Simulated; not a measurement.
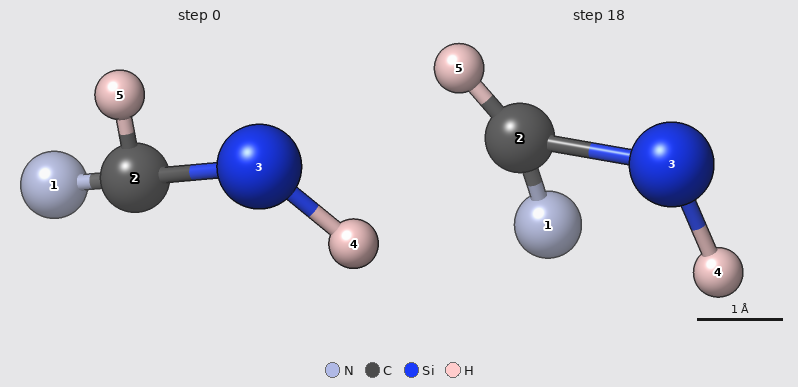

The structure of CH₂NSi (charge +1) before (left) and after (right) a relaxation, at one scale.

Style: ball-and-stick. Shown at a tilt.

It is one of the separated reactants of a reaction.

The calculation used an electronic-structure code, RKS PBE-D4/def2-SVP.

Input
```yaml
crystal:
  periodic: [false, false, false]
  atoms:
    - {symbol: N, position_ang: [0.949547, -1.340027, 1.561299]}
    - {symbol: C, position_ang: [0.465010, -0.655866, 0.764190]}
    - {symbol: Si, position_ang: [-0.280156, 0.395362, -0.460660]}
    - {symbol: H, position_ang: [-1.430300, -0.132372, -1.207704]}
    - {symbol: H, position_ang: [0.850792, 0.260218, 1.132378]}
basis:
  gaussian: {orbitals: def2-SVP}
total_charge: 1
hamiltonian: {xc: pbe, dispersion: d4}
relax: {f_tol: 0.03, max_steps: 250}
```

Command:
```bash
dft run in.yaml --threads 2 --pin off --events-out ev --progress --plain --max-ram 4352MiB
```

> Describe what moved and what it gained.

Over 17 accepted moves (18 points after the start) the energy falls by 323.4 kJ/mol. The largest force component goes from 4.7 to 0.005 eV/Å. The line search rejected the trial step at point 7 of the run. The largest move after the best rigid fit is that of N1, 1.24 Å. Largest moves by element: N 1.24 Å, H 0.77 Å, C 0.52 Å, Si 0.16 Å. Some distances before and after: Si3–H5 1.958 → 2.830 Å, N1–Si3 2.935 → 2.139 Å, C2–Si3 1.778 → 2.000 Å, N1–C2 1.157 → 1.214 Å. Bond angles that change, for instance: N1–C2–Si3 180.0° → 79.3°, N1–C2–H5 96.9° → 151.8°, Si3–C2–H5 83.2° → 128.8°. The run took 15 s on 2 threads of Arm Neoverse V1, with other jobs on the host.
